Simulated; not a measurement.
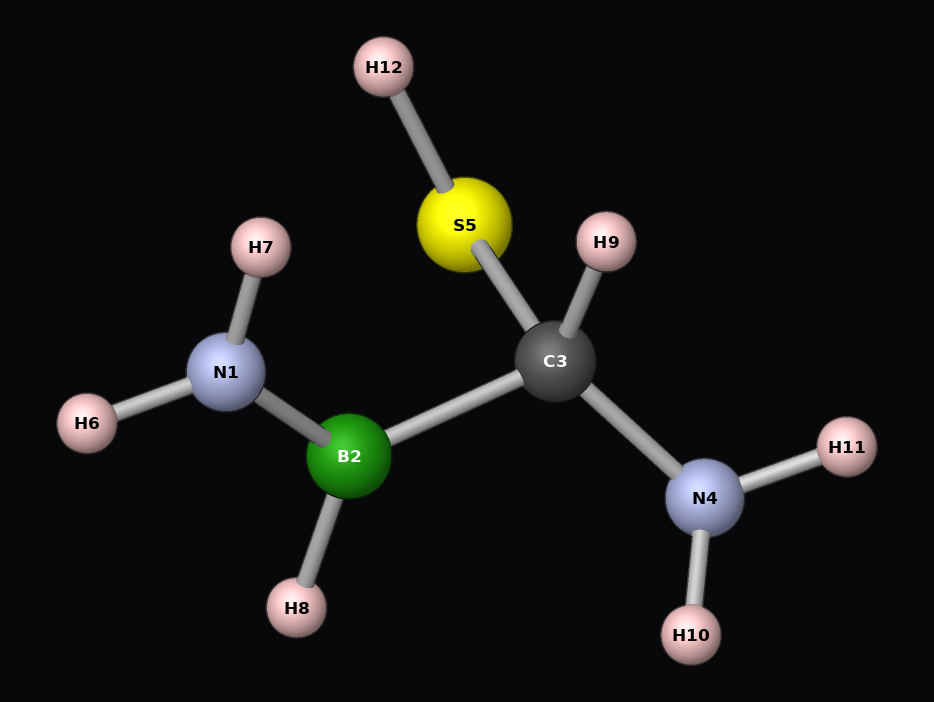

The questions are on Mulliken charges. Computed geometry: PBE-D4/def2-SVP optimisation. No frequency run is at hand to confirm it as a minimum. Method: RKS PBE-D4/def2-SVP.

**Which atom carries the highest charge (most positive or least negative)?**

H6 (0.12 e).

**And the lowest?**

N4 (−0.17 e).

List the Mulliken charges.

```tsv
atom	value (e)
N1	−0.04
B2	−0.16
C3	−0.08
N4	−0.17
S5	−0.08
H6	0.12
H7	0.11
H8	0.00
H9	0.03
H10	0.11
H11	0.10
H12	0.04
```

Mulliken values depend strongly on the basis set and can even reverse the polarity of a bond.

The run behind this (12 atoms in its input) needed 25 s on 4 threads (processor not recorded). The program was a development build.
